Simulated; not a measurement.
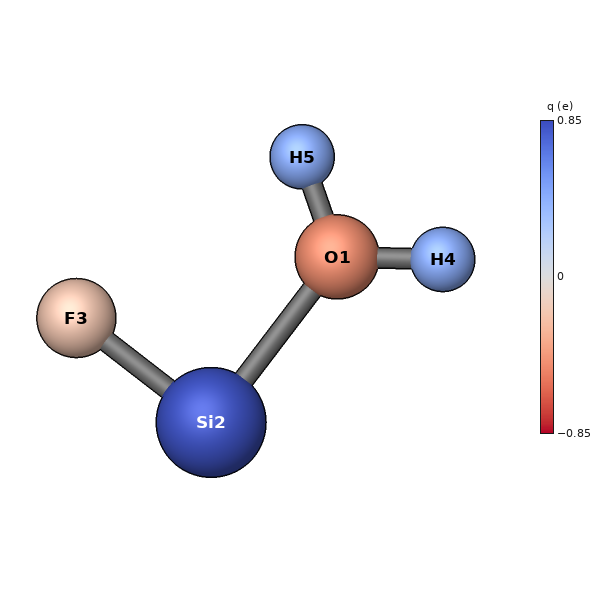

Atoms are coloured by their Mulliken charges. State: charge +1, singlet. The computed structure is the end point of a PBE0-D4/def2-TZVP optimisation. No frequency run is at hand to confirm it as a minimum. Properties computed with RKS PBE0-D4/def2-TZVP.

### Which atom carries the highest charge (most positive or least negative)?

Si2 (0.81 e).

### And the lowest?

O1 (−0.46 e).

Give the Mulliken charges atom by atom.

| atom | value (e) |
| --- | --- |
| O1 | −0.46 |
| Si2 | 0.81 |
| F3 | −0.19 |
| H4 | 0.42 |
| H5 | 0.42 |

Mulliken values depend strongly on the basis set and can even reverse the polarity of a bond.

Time and hardware: the PBE0-D4/def2-TZVP run behind this (5 atoms in its input) took 9.5 s of wall time on 2 threads of Arm Neoverse V2. The host was shared, so the time is rough. The program was a development build.
